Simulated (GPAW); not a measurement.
**2H-WTe2 monolayer: work function by functional and basis**

How far do functional and basis move the work function of 2H-WTe2 monolayer? Where a layer proves gapped, the work function hangs on where the smearing puts the Fermi level, and the band edges take its place.

Method: GPAW, PAW setups; layer in a repeated cell with vacuum, relaxation of atoms and in-plane cell, in the first sound run; inputs show where later runs differ, in GPAW 26.7.0.

## (1) The starting structure

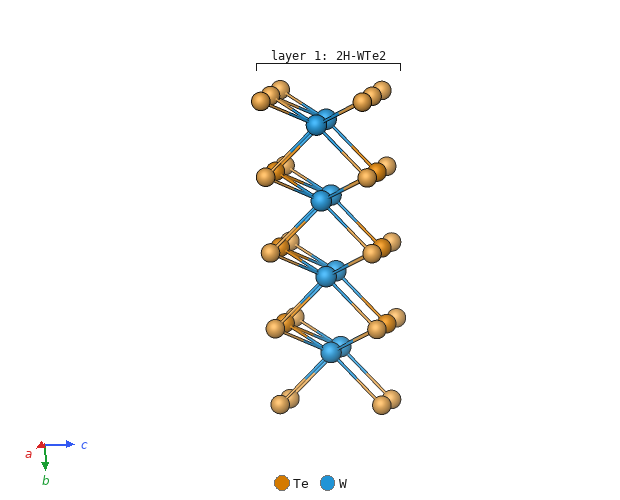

Start, viewed from the side, with the c axis across the page; tellurium orange, tungsten blue. 1×3×1 cells are drawn. Some periodic images of atoms are drawn too.

The cell holds 3 atoms: 2 Te and 1 W. Its edges and angles: a = 3.550 Å, b = 3.550 Å, c = 17.984 Å, α = 90.0°, β = 90.0°, γ = 120.0°. Vacuum lies along c.

## (2) Relaxation

Forces are removed first; all later runs use this geometry.

Contents of run.py:

```python
import json
import numpy as np
from ase import Atoms
from ase.filters import FrechetCellFilter
from ase.optimize import BFGS
from gpaw import GPAW, PW

slab = Atoms(
    ['Te', 'W', 'Te'],
    positions=[
        [-0.00000, 2.04959, 7.00000],
        [0.00000, 0.00000, 8.99182],
        [-0.00000, 2.04959, 10.98363]],
    cell=[[3.55, 0.0, 0.0], [-1.775, 3.07439, 0.0], [0.0, 0.0, 17.9836]],
    pbc=[True, True, True])

slab.calc = GPAW(mode=PW(600), xc='PBE', kpts={'size': (9, 9, 1), 'gamma': True},
                 occupations={'name': 'fermi-dirac', 'width': 0.05}, nbands='160%',
                 convergence={'density': 1e-05}, maxiter=200,
                 symmetry={'tolerance': 1e-3}, txt='slab.txt')
result = {}
# The in-plane cell is free; stress needs a cell that repeats along all three vectors
path = []
opt = BFGS(FrechetCellFilter(slab, mask=[1, 1, 0, 0, 0, 1]), maxstep=0.2)
opt.attach(lambda: path.append((slab.get_potential_energy(), slab.positions.tolist(), slab.get_forces().tolist())))
result['relaxed'] = bool(opt.run(fmax=0.02, steps=45))
result['path'] = path
result['cell'] = slab.cell.tolist()
print('in-plane lattice', slab.cell.cellpar().round(4)[[0, 1, 5]])
energy = slab.get_potential_energy()
fermi = slab.calc.get_fermi_level()
v = slab.calc.get_electrostatic_potential().mean((0, 1)) - fermi
n = slab.calc.get_pseudo_density().mean((0, 1))
L = slab.cell[2, 2]
z = np.arange(len(v)) * L / len(v)
low, high = slab.positions[:, 2].min(), slab.positions[:, 2].max()
below, above = np.interp([low - 4.8, high + 4.8], z, v)
slopes = [np.interp(x, z, np.gradient(v, z)) for x in (low - 4.8, high + 4.8)]
eps = np.array([[slab.calc.get_eigenvalues(k, s) for k in range(len(slab.calc.get_ibz_k_points()))]
                for s in range(slab.calc.get_number_of_spins())]) - fermi
top, bottom = eps[eps < 0].max(), eps[eps > 0].min()
dipole = slab.get_dipole_moment()[2]
print(f'energy {energy:.4f} eV, Fermi level {fermi:.4f} eV, dipole {dipole:.5f} e A')
print(f'potential 4.8 A off the faces, from the Fermi level: lower {below:.4f} eV, upper {above:.4f} eV')
print(f'slope of the potential there: lower {slopes[0]:.5f}, upper {slopes[1]:.5f} eV/A')
print(f'nearest levels on the mesh: {top:.4f} and {bottom:.4f} eV')
print('magnetic moment', round(slab.get_magnetic_moment(), 3))
result.update(energy=energy, fermi=fermi, dipole=dipole, below=below, above=above, slopes=slopes, edges=[top, bottom],
              z=z.tolist(), v=v.tolist(), n=n.tolist(), positions=slab.positions.tolist(),
              forces=slab.get_forces(apply_constraint=False).tolist(), moments=slab.get_magnetic_moments().tolist())
json.dump(result, open('result.json', 'w'))
```

On the command line:

```console
$ OMP_NUM_THREADS=1 OPENBLAS_NUM_THREADS=1 python run.py
```

The log of the run:

```text
Step          Energy          fmax
BFGS:    0      -17.842490        2.016961
BFGS:    1      -17.971405        1.703819
BFGS:    2      -18.186595        0.753577
BFGS:    3      -18.210660        0.297897
BFGS:    4      -18.215426        0.295400
BFGS:    5      -18.234757        0.106433
BFGS:    6      -18.235735        0.025149
BFGS:    7      -18.235812        0.001200
in-plane lattice [  3.5496   3.5496 120.    ]
energy -18.2358 eV, Fermi level 0.8461 eV, dipole -0.00009 e A
potential 4.8 A off the faces, from the Fermi level: lower 4.1605 eV, upper 4.1588 eV
slope of the potential there: lower 0.00015, upper 0.00059 eV/A
nearest levels on the mesh: -0.5392 and 0.5386 eV
magnetic moment 0.0
```

Elapsed: 3.3 min, on 1 thread of Arm Neoverse V2, shared host; peak memory 0.33 GiB.

Numbers from this step:

```
dipole along the normal                    : -8.74e-5 e·Å
levels nearest the Fermi level on the mesh : -0.5392, 0.5386 eV from the Fermi level
```

Electrostatic potential energy of an electron (without an applied field's), less the Fermi level, planar mean against z:

```
z (Å)  electrostatic potential energy of an electron (without an applied field's), less the Fermi level, planar mean (eV)
    0                                                                                                                4.16
    1                                                                                                                4.16
    2                                                                                                                4.16
    3                                                                                                                4.16
    4                                                                                                                4.15
    5                                                                                                                4.01
    6                                                                                                                1.75
    7                                                                                                               -18.9
    8                                                                                                               -5.43
    9                                                                                                               -18.7
   10                                                                                                               -5.52
   11                                                                                                               -18.5
   12                                                                                                                1.85
   13                                                                                                                4.01
   14                                                                                                                4.15
   15                                                                                                                4.16
   16                                                                                                                4.16
   17                                                                                                                4.16
```

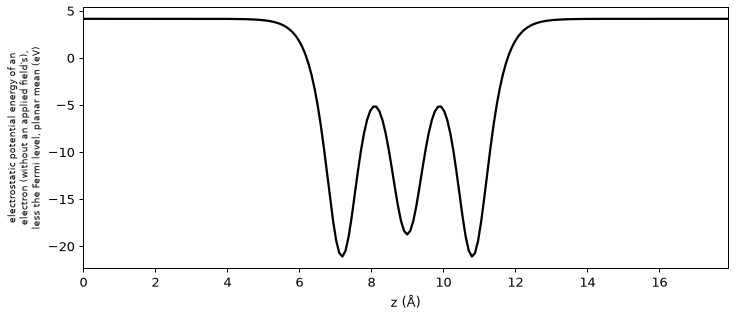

Electrostatic potential energy of an electron (without an applied field's), less the Fermi level, planar mean against z.

The pseudo valence density, planar mean oscillates, so the rows of the table below give means over windows of 1 Å about each position, cut where the curve ends. Its maxima inside the range that stand out by 2 % of the span (Å: e/Å³): 6.7: 0.297, 9.1: 1.19, 11.3: 0.297. Its minima: 7.2: 0.108, 10.8: 0.108.

Pseudo valence density, planar mean against z; means over each step:

```
z (Å)  pseudo valence density, planar mean (e/Å³)
    3                                      3.6e-5
    4                                      5.6e-4
    5                                     0.00897
    6                                       0.117
    7                                       0.213
    8                                       0.397
    9                                       0.921
   10                                       0.391
   11                                       0.212
   12                                       0.113
   13                                     0.00847
   14                                      5.3e-4
   15                                      3.5e-5
```

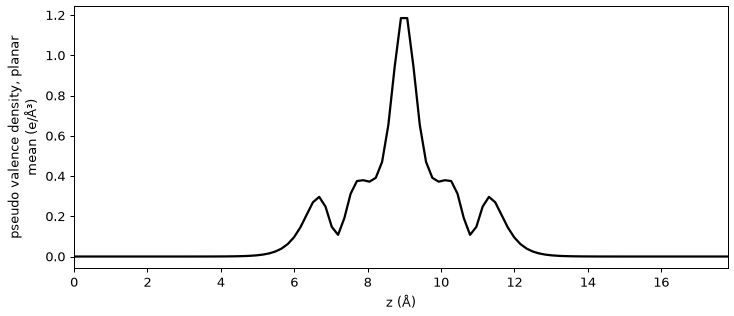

Pseudo valence density, planar mean, plotted against z.

The relaxation lowered the energy of the cell by 0.393 eV (energies extrapolated to zero smearing; the optimiser's log prints free energies). The largest force left on a free atom is 0.0012 eV/Å.

## (3) The slab's potential

The work function is the vacuum plateau of the electrostatic potential less the Fermi level; a dipole layer lets the two faces have plateaus of their own.

This step: GPAW, PAW setups; slab in vacuum (GPAW 26.7.0).

The cell differs from the one that the last finished run ended in (c 17.984 → 17.625 Å).

run.py: that of step 2 with these lines changed.

```diff
@@ -3,4 +3,2 @@
 from ase import Atoms
-from ase.filters import FrechetCellFilter
-from ase.optimize import BFGS
 from gpaw import GPAW, PW
@@ -10,21 +8,14 @@
     positions=[
-        [-0.00000, 2.04959, 7.00000],
-        [0.00000, 0.00000, 8.99182],
-        [-0.00000, 2.04959, 10.98363]],
-    cell=[[3.55, 0.0, 0.0], [-1.775, 3.07439, 0.0], [0.0, 0.0, 17.9836]],
-    pbc=[True, True, True])
+        [-0.00000, 2.04935, 7.00000],
+        [0.00000, -0.00000, 8.81240],
+        [-0.00000, 2.04935, 10.62479]],
+    cell=[[3.54959, -0.0, 0.0], [-1.7748, 3.07404, 0.0], [0.0, 0.0, 17.6248]],
+    pbc=[True, True, False])
 
-slab.calc = GPAW(mode=PW(600), xc='PBE', kpts={'size': (9, 9, 1), 'gamma': True},
+slab.calc = GPAW(mode=PW(400), xc='PBE', kpts={'size': (9, 9, 1), 'gamma': True},
                  occupations={'name': 'fermi-dirac', 'width': 0.05}, nbands='160%',
                  convergence={'density': 1e-05}, maxiter=200,
+                 poissonsolver={'dipolelayer': 'xy'},
                  symmetry={'tolerance': 1e-3}, txt='slab.txt')
 result = {}
-# The in-plane cell is free; stress needs a cell that repeats along all three vectors
-path = []
-opt = BFGS(FrechetCellFilter(slab, mask=[1, 1, 0, 0, 0, 1]), maxstep=0.2)
-opt.attach(lambda: path.append((slab.get_potential_energy(), slab.positions.tolist(), slab.get_forces().tolist())))
-result['relaxed'] = bool(opt.run(fmax=0.02, steps=45))
-result['path'] = path
-result['cell'] = slab.cell.tolist()
-print('in-plane lattice', slab.cell.cellpar().round(4)[[0, 1, 5]])
 energy = slab.get_potential_energy()
```

The log of the run:

```text
energy -18.2005 eV, Fermi level 0.9488 eV, dipole -0.00058 e A
potential 4.8 A off the faces, from the Fermi level: lower 4.1586 eV, upper 4.1600 eV
slope of the potential there: lower -0.00023, upper 0.00023 eV/A
nearest levels on the mesh: -0.5392 and 0.5385 eV
magnetic moment 0.0
```

Wall time 19 s (1 thread); peak memory 0.19 GiB.

Numbers from this step:

| Property | Result |
| --- | --- |
| dipole along the normal | -5.79e-4 e·Å |
| levels nearest the Fermi level on the mesh | -0.5392, 0.5385 eV from the Fermi level |
| upper work function | 4.160 eV |
| lower work function | 4.159 eV |
| upper ionisation energy | 4.699 eV |

Electrostatic potential energy of an electron (without an applied field's), less the Fermi level, planar mean against z:

```
z (Å)  electrostatic potential energy of an electron (without an applied field's), less the Fermi level, planar mean (eV)
    0                                                                                                                4.16
    1                                                                                                                4.16
    2                                                                                                                4.16
    3                                                                                                                4.16
    4                                                                                                                4.14
    5                                                                                                                3.91
    6                                                                                                               0.204
    7                                                                                                               -20.9
    8                                                                                                               -5.43
    9                                                                                                               -16.9
   10                                                                                                               -7.86
   11                                                                                                               -13.4
   12                                                                                                                2.74
   13                                                                                                                4.07
   14                                                                                                                4.15
   15                                                                                                                4.16
   16                                                                                                                4.16
   17                                                                                                                4.16
```

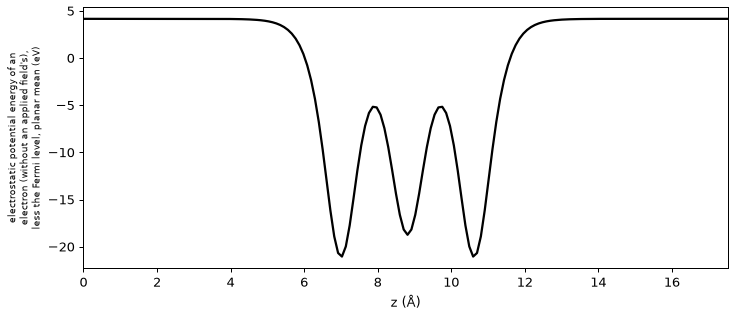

Electrostatic potential energy of an electron (without an applied field's), less the Fermi level, planar mean, plotted against z.

The pseudo valence density, planar mean oscillates, so the rows of the table below give means over windows of 1 Å about each position, cut where the curve ends. Its maxima inside the range that stand out by 2 % of the span (Å: e/Å³): 6.5: 0.296, 8.8: 1.22, 11.1: 0.296. Its minima: 6.9: 0.114, 10.7: 0.114.

Pseudo valence density, planar mean against z; means over each step:

```
z (Å)  pseudo valence density, planar mean (e/Å³)
    3                                      6.0e-5
    4                                      9.4e-4
    5                                      0.0152
    6                                       0.161
    7                                       0.221
    8                                       0.471
    9                                       0.876
   10                                       0.342
   11                                       0.213
   12                                      0.0768
   13                                     0.00539
   14                                      3.3e-4
   15                                      2.1e-5
```

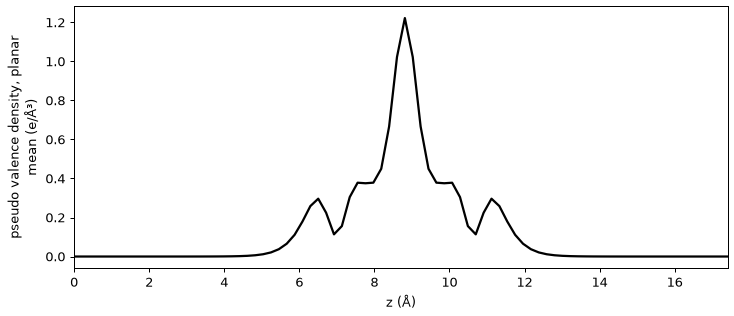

Pseudo valence density, planar mean against z.

The layer is gapped, so the Fermi level lies somewhere inside the gap, set by smearing and numerics, and these work functions are no property of the material; the band edges below the vacuum level are. The potential is flat to 2.3e-4 eV/Å where it is read, so the vacuum is wide enough.

## (4) Self-consistent run: xc = "LDA"

The same geometry under LDA, to see how far the functional moves the levels against the vacuum.

run.py: that of step 3 with these lines changed.

```diff
@@ -14,3 +14,3 @@
 
-slab.calc = GPAW(mode=PW(400), xc='PBE', kpts={'size': (9, 9, 1), 'gamma': True},
+slab.calc = GPAW(mode=PW(400), xc='LDA', kpts={'size': (9, 9, 1), 'gamma': True},
                  occupations={'name': 'fermi-dirac', 'width': 0.05}, nbands='160%',
```

The log of the run:

```text
energy -20.6441 eV, Fermi level 0.6411 eV, dipole -0.00059 e A
potential 4.8 A off the faces, from the Fermi level: lower 4.4451 eV, upper 4.4465 eV
slope of the potential there: lower -0.00017, upper 0.00017 eV/A
nearest levels on the mesh: -0.5337 and 0.5329 eV
magnetic moment 0.0
```

Run time: 18 s. Hardware: 1 thread; peak memory 0.19 GiB.

Numbers from this step:

* dipole along the normal: -5.88e-4 e·Å
* levels nearest the Fermi level on the mesh: -0.5337, 0.5329 eV from the Fermi level
* upper work function: 4.446 eV
* lower work function: 4.445 eV
* upper ionisation energy: 4.980 eV

Table of electrostatic potential energy of an electron (without an applied field's), less the Fermi level, planar mean by z:

```
z (Å)  electrostatic potential energy of an electron (without an applied field's), less the Fermi level, planar mean (eV)
    0                                                                                                                4.45
    2                                                                                                                4.45
    4                                                                                                                4.43
    6                                                                                                               0.515
    8                                                                                                               -5.07
   10                                                                                                               -7.50
   12                                                                                                                3.04
   14                                                                                                                4.44
   16                                                                                                                4.45
```

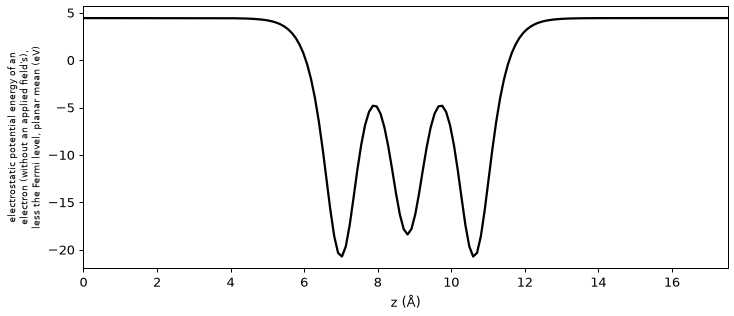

Electrostatic potential energy of an electron (without an applied field's), less the Fermi level, planar mean, plotted against z.

The pseudo valence density, planar mean oscillates, so the rows of the table below give means over windows of 2 Å about each position, cut where the curve ends. Its maxima inside the range that stand out by 2 % of the span (Å: e/Å³): 6.5: 0.298, 8.8: 1.22, 11.1: 0.298. Its minima: 6.9: 0.112, 10.7: 0.112.

Table of pseudo valence density, planar mean by z; means over each step:

```
z (Å)  pseudo valence density, planar mean (e/Å³)
    2                                      7.3e-6
    4                                     0.00197
    6                                       0.137
    8                                       0.562
   10                                       0.386
   12                                       0.104
   14                                      6.7e-4
   16                                      2.6e-6
```

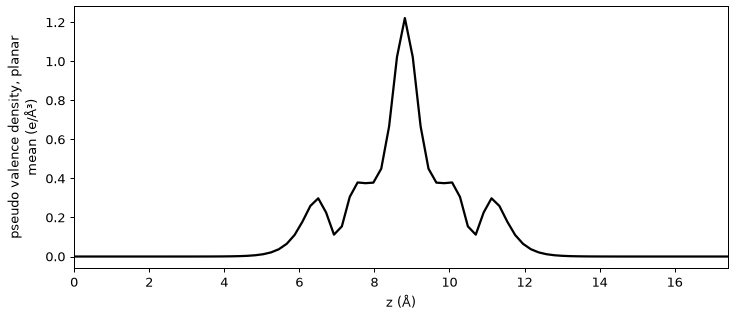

Pseudo valence density, planar mean, plotted against z.

Force by atom:

```
atom  x (eV/Å)  y (eV/Å)  z (eV/Å)   size
 Te1     0.000     0.000     0.707  0.707
  W2     0.000     0.000     0.000  0.000
 Te3     0.000     0.000    -0.707  0.707
```

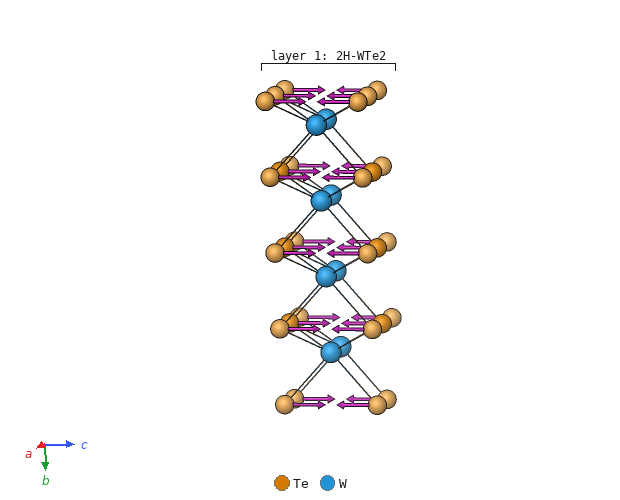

Force as arrows, the longest 0.707 eV/Å. 1×3×1 cells are drawn. Some periodic images of atoms are drawn too.

The highest filled level lies 0.534 eV under the Fermi level, so the ionisation energy from the upper face is 4.446 + 0.534 = 4.980 eV, against 4.699 eV in the base run.

[end of part 1 of 3]

[Logs are printed without paths, hosts, clocks, repeated set-up lines and the standing remarks that a program may print on its own settings, such as how far it seeks lower states.]

[Hosts, paths, dates, database ids (printed as entryN), source tags and the programs' standing remarks are cut or masked in the printed files.]
